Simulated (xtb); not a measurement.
# Energy and gradient calculation, with input and output: Si₅H₁₂

Si₅H₁₂ (Si(SiH3)4), SMILES [SiH3][Si]([SiH3])([SiH3])[SiH3], computed with GFN2-xTB (xtb 6.7.1).

A bond length was changed on purpose from its optimised value.

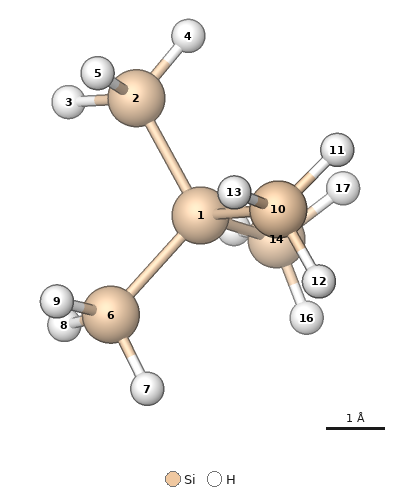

**Figure 1.** The structure (ball-and-stick view, seen at a tilt; atoms are numbered from 1 in the order of the input).

### Input file (mol.xyz)
```
17
Si(SiH3)4
Si    -0.129029     0.162483    -0.084651
Si    -0.134409     0.144283     2.261429
H      0.857240    -1.059530     2.897830
H     -1.470419    -0.087807     2.815639
H      0.334151     1.408233     2.834449
Si     2.080081     0.164663    -0.868391
H      2.152741     0.269183    -2.327491
H      2.796771    -1.060967    -0.507721
H      2.869341     1.276833    -0.335421
Si    -1.242689     2.079373    -0.847731
H     -2.644379     2.116903    -0.424001
H     -1.251629     2.181013    -2.308801
H     -0.630469     3.314893    -0.353381
Si    -1.220169    -1.755197    -0.878141
H     -0.734919    -2.977587    -0.233191
H     -1.035309    -1.948907    -2.318161
H     -2.666499    -1.715487    -0.650441
```

Run on 1 thread of Intel Xeon @ 2.90GHz (Ice Lake), 64 GiB of memory available, shared host.

Launched with:
```bash
xtb mol.xyz --grad --gfn 2 -c 0 -u 0 | tee out.txt
```

### The program's output
```
* xtb version 6.7.1
   ID    Z sym.   atoms
    1   14 Si     1, 2, 6, 10, 14
    2    1 H      3-5, 7-9, 11-13, 15-17

           -------------------------------------------------
          |                Calculation Setup                |
           -------------------------------------------------

          program call               : xtb mol.xyz --grad --gfn 2 -c 0 -u 0
          coordinate file            : mol.xyz
          omp threads                :                     1

           -------------------------------------------------
          |                 G F N 2 - x T B                 |
           -------------------------------------------------

      * Hamiltonian:
        H0-scaling (s, p, d)           1.850000    2.230000    2.230000
        zeta-weighting                 0.500000
      * Dispersion:
        s8                             2.700000
        a1                             0.520000
        a2                             5.000000
        s9                             5.000000
      * Repulsion:
        kExp                           1.500000    1.000000
        rExp                           1.000000
      * Coulomb:
        alpha                          2.000000
        third order                    shell-resolved
        anisotropic                    true
        a3                             3.000000
        a5                             4.000000
        cn-shift                       1.200000
        cn-exp                         4.000000
        max-rad                        5.000000

          ...................................................
          :                      SETUP                      :
          :.................................................:
          :  # basis functions                  62          :
          :  # atomic orbitals                  57          :
          :  # shells                           27          :
          :  # electrons                        32          :
          :  max. iterations                   250          :
          :  Hamiltonian                  GFN2-xTB          :
          :  restarted?                      false          :
          :  GBSA solvation                  false          :
          :  PC potential                    false          :
          :  electronic temp.          300.0000000     K    :
          :  accuracy                    1.0000000          :
          :  -> integral cutoff          0.2500000E+02      :
          :  -> integral neglect         0.1000000E-07      :
          :  -> SCF convergence          0.1000000E-05 Eh   :
          :  -> wf. convergence          0.1000000E-03 e    :
          :  Broyden damping             0.4000000          :
          :  net charge                          0          :
          :  unpaired electrons                  0          :
          ...................................................

 iter      E             dE          RMSdq      gap      omega  full diag
   1    -14.6378813 -0.146379E+02  0.537E+00    4.10       0.0  T
   2    -14.8203327 -0.182451E+00  0.194E+00    3.84       1.0  T
   3    -14.8218573 -0.152459E-02  0.103E+00    3.85       1.0  T
   4    -14.8207840  0.107328E-02  0.572E-01    3.80       1.0  T
   5    -14.8229736 -0.218959E-02  0.150E-01    3.81       1.0  T
   6    -14.8229702  0.339189E-05  0.995E-02    3.82       1.0  T
   7    -14.8229889 -0.187490E-04  0.340E-02    3.81       1.0  T
   8    -14.8229885  0.410919E-06  0.203E-02    3.81       1.2  T
   9    -14.8229891 -0.583934E-06  0.104E-02    3.81       2.3  T
  10    -14.8229894 -0.294108E-06  0.433E-03    3.81       5.6  T
  11    -14.8229894 -0.210428E-07  0.240E-03    3.81      10.1  T
  12    -14.8229894  0.922917E-08  0.184E-03    3.81      13.2  T
  13    -14.8229894 -0.140053E-07  0.515E-04    3.81      47.1  T
  14    -14.8229894 -0.385398E-09  0.210E-04    3.81     115.4  T

   *** convergence criteria satisfied after 14 iterations ***

         #    Occupation            Energy/Eh            Energy/eV
      -------------------------------------------------------------
         1        2.0000           -0.7948115             -21.6279
       ...           ...                  ...                  ...
        10        2.0000           -0.4279515             -11.6452
        11        2.0000           -0.4271870             -11.6244
        12        2.0000           -0.4268002             -11.6138
        13        2.0000           -0.4149941             -11.2926
        14        2.0000           -0.3584325              -9.7534
        15        2.0000           -0.3578435              -9.7374
        16        2.0000           -0.3571006              -9.7172 (HOMO)
        17                         -0.2171607              -5.9092 (LUMO)
        18                         -0.2128152              -5.7910
        19                         -0.2125592              -5.7840
        20                         -0.2023915              -5.5074
        21                         -0.2002951              -5.4503
       ...                                ...                  ...
        57                          1.0429628              28.3805
      -------------------------------------------------------------
                  HL-Gap            0.1399399 Eh            3.8080 eV
             Fermi-level           -0.2871307 Eh           -7.8132 eV

 SCC (total)                   0 d,  0 h,  0 min,  0.016 sec
 SCC setup                      ...        0 min,  0.000 sec (  0.528%)
 Dispersion                     ...        0 min,  0.000 sec (  0.363%)
 classical contributions        ...        0 min,  0.000 sec (  0.150%)
 integral evaluation            ...        0 min,  0.002 sec ( 15.260%)
 iterations                     ...        0 min,  0.008 sec ( 51.250%)
 molecular gradient             ...        0 min,  0.005 sec ( 31.709%)
 printout                       ...        0 min,  0.000 sec (  0.683%)

         :::::::::::::::::::::::::::::::::::::::::::::::::::::
         ::                     SUMMARY                     ::
         :::::::::::::::::::::::::::::::::::::::::::::::::::::
         :: total energy             -14.698378161801 Eh    ::
         :: gradient norm              0.048318470220 Eh/a0 ::
         :: HOMO-LUMO gap              3.807958751434 eV    ::
         ::.................................................::
         :: SCC energy               -14.822894508864 Eh    ::
         :: -> isotropic ES            0.034996580787 Eh    ::
         :: -> anisotropic ES          0.002497337800 Eh    ::
         :: -> anisotropic XC          0.013435828146 Eh    ::
         :: -> dispersion             -0.015865132393 Eh    ::
         :: repulsion energy           0.124516347063 Eh    ::
         :: add. restraining           0.000000000000 Eh    ::
         :: total charge               0.000000000000 e     ::
         :::::::::::::::::::::::::::::::::::::::::::::::::::::

           -------------------------------------------------
          |                Property Printout                |
           -------------------------------------------------

    * Orbital Energies and Occupations

         #    Occupation            Energy/Eh            Energy/eV
      -------------------------------------------------------------
         1        2.0000           -0.7948115             -21.6279
       ...           ...                  ...                  ...
         4        2.0000           -0.6908293             -18.7984
         5        2.0000           -0.5577090             -15.1760
         6        2.0000           -0.4302970             -11.7090
         7        2.0000           -0.4298622             -11.6971
         8        2.0000           -0.4286261             -11.6635
         9        2.0000           -0.4283457             -11.6559
        10        2.0000           -0.4279515             -11.6452
        11        2.0000           -0.4271870             -11.6244
        12        2.0000           -0.4268002             -11.6138
        13        2.0000           -0.4149941             -11.2926
        14        2.0000           -0.3584325              -9.7534
        15        2.0000           -0.3578435              -9.7374
        16        2.0000           -0.3571006              -9.7172 (HOMO)
        17                         -0.2171607              -5.9092 (LUMO)
        18                         -0.2128152              -5.7910
        19                         -0.2125592              -5.7840
        20                         -0.2023915              -5.5074
        21                         -0.2002951              -5.4503
        22                         -0.1985447              -5.4027
        23                         -0.1763278              -4.7981
        24                         -0.1697564              -4.6193
        25                         -0.1694787              -4.6117
        26                         -0.1581553              -4.3036
        27                         -0.1562344              -4.2514
       ...                                ...                  ...
        57                          1.0429628              28.3805
      -------------------------------------------------------------
                  HL-Gap            0.1399399 Eh            3.8080 eV
             Fermi-level           -0.2871307 Eh           -7.8132 eV

     #   Z          covCN         q      C6AA      α(0)
     1  14 Si       3.725     0.115   107.127    19.816
     2  14 Si       3.493     0.377   104.060    19.757
     3   1 H        0.726    -0.171     9.318     4.832
     4   1 H        0.918    -0.120     6.309     3.928
     5   1 H        0.918    -0.120     6.309     3.929
     6  14 Si       3.686     0.357   100.836    19.237
     7   1 H        0.918    -0.128     6.672     4.040
     8   1 H        0.918    -0.128     6.662     4.037
     9   1 H        0.918    -0.129     6.684     4.043
    10  14 Si       3.685     0.358   100.834    19.237
    11   1 H        0.918    -0.129     6.682     4.043
    12   1 H        0.918    -0.126     6.573     4.010
    13   1 H        0.918    -0.129     6.696     4.047
    14  14 Si       3.685     0.357   100.848    19.238
    15   1 H        0.918    -0.128     6.661     4.037
    16   1 H        0.918    -0.128     6.656     4.035
    17   1 H        0.918    -0.129     6.709     4.051

 Mol. C6AA /au·bohr⁶  :       6657.449295
 Mol. C8AA /au·bohr⁸  :     286956.281333
 Mol. α(0) /au        :        146.315641

Wiberg/Mayer (AO) data.
largest (>0.10) Wiberg bond orders for each atom

 ---------------------------------------------------------------------------
     #   Z sym  total        # sym  WBO       # sym  WBO       # sym  WBO
 ---------------------------------------------------------------------------
     1  14 Si   3.743 --     2 Si   0.856    10 Si   0.850    14 Si   0.848
                             6 Si   0.848
     2  14 Si   3.652 --     4 H    0.889     5 H    0.889     3 H    0.867
                             1 Si   0.856
     3   1 H    0.965 --     2 Si   0.867
     4   1 H    0.985 --     2 Si   0.889
     5   1 H    0.985 --     2 Si   0.889
     6  14 Si   3.687 --     8 H    0.896     9 H    0.896     7 H    0.896
                             1 Si   0.848
     7   1 H    0.983 --     6 Si   0.896
     8   1 H    0.983 --     6 Si   0.896
     9   1 H    0.983 --     6 Si   0.896
    10  14 Si   3.686 --    11 H    0.896    13 H    0.896    12 H    0.896
                             1 Si   0.850
    11   1 H    0.983 --    10 Si   0.896
    12   1 H    0.983 --    10 Si   0.896
    13   1 H    0.983 --    10 Si   0.896
    14  14 Si   3.687 --    15 H    0.896    16 H    0.896    17 H    0.896
                             1 Si   0.848
    15   1 H    0.983 --    14 Si   0.896
    16   1 H    0.983 --    14 Si   0.896
    17   1 H    0.983 --    14 Si   0.896
 ---------------------------------------------------------------------------

Topologies differ in total number of bonds
Writing topology from bond orders to xtbtopo.mol

molecular dipole:
                 x           y           z       tot (Debye)
 q only:       -0.126       0.166      -0.091
   full:       -0.131       0.171      -0.095       0.598
molecular quadrupole (traceless):
                xx          xy          yy          xz          yz          zz
 q only:        0.298       0.404       0.118      -0.989       1.202      -0.416
  q+dip:        0.311       0.109       0.244      -1.035       1.253      -0.554
   full:        0.412       0.388       0.219      -1.207       1.475      -0.631

           -------------------------------------------------
          | TOTAL ENERGY              -14.698378161801 Eh   |
          | GRADIENT NORM               0.048318470220 Eh/α |
          | HOMO-LUMO GAP               3.807958751434 eV   |
           -------------------------------------------------

------------------------------------------------------------------------
------------------------------------------------------------------------
 total:
 *  cpu-time:     0 d,  0 h,  0 min,  0.025 sec
 * ratio c/w:     1.000 speedup
 SCF:
 *  cpu-time:     0 d,  0 h,  0 min,  0.016 sec
 * ratio c/w:     1.000 speedup
```

### Standard error
```
normal termination of xtb
```

### Summary

| quantity | value |
| --- | --- |
| outcome | converged |
| electrons treated | 32 |
| total energy | −14.698378 hartree |
| dispersion energy | −0.015865 hartree |
| basis functions | 62 |
| largest force | 1.863 eV/Å |
| HOMO | −9.72 eV |
| LUMO | −5.91 eV |
| dipole moment | 0.60 D |
| peak memory | 0.071 GiB |
